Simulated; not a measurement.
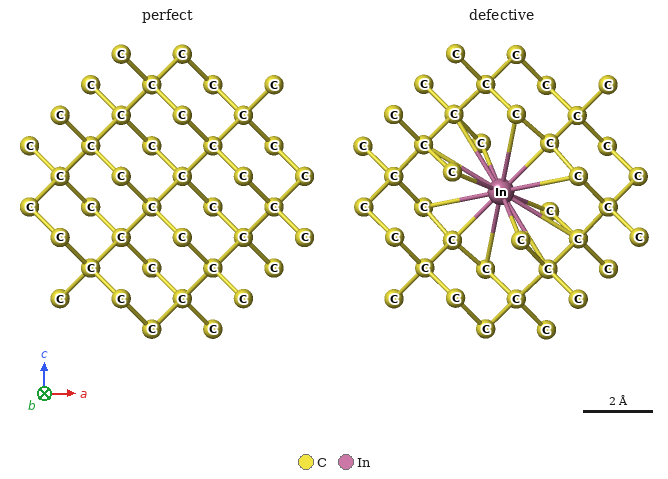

Left: perfect C. Right: the same region with a pair of point defects, after relaxing the atoms in a supercell of 64 sites. Style: ball-and-stick. Shown: the atoms within 4.6 Å of one point, in a slice 4.2 Å thick across the line of sight, along the b axis.

Computed with DFT, PBEsol, PAW, plane waves. Settings: plane-wave cutoff 420 eV; k-point mesh 1 × 1 × 1; mesh shifted by (0.25, 0.25, 0.25); no spin polarisation. Fermi-Dirac smearing of 0.01 eV. A uniform background neutralises the charged cell. The axes drawn are those of the host's conventional cell.

### Which defect is it?

A carbon atom is replaced by indium and a carbon atom is taken out (a vacancy), the two sites 1.5 Å apart.

The charge state of the cell is +1.

### What does the relaxation do around it?

In the host the C atom has 4 C at 1.54 Å; the In atom ends with 6 C at 2.08 Å. Around the empty C site the host had 4 C at 1.54 Å; after relaxation the nearest atoms are 1 In at 0.77 Å. Of the host's atoms, a carbon atom moves furthest from its site, by 0.17 Å. The In atom itself moves 0.77 Å from where it was put.

Limits of the set-up: the periodic images lie only 7.1 Å apart, so the values are limited by the cell's size; the cell is charged, on a uniform background, and energies carry no finite-size correction.

Time and hardware: the PBEsol relaxation behind this (63 atoms in its input) took 5.5 s of wall time on one NVIDIA GB300 GPU, with 8 threads of Arm Neoverse V2. Launch command: `dft run in.yaml --threads 8 --pin off --max-ram 76000MiB --runs-dir r --events-out ev --progress --plain --backend cuda --devices 0,`. The machine was shared, and the program was a development build.
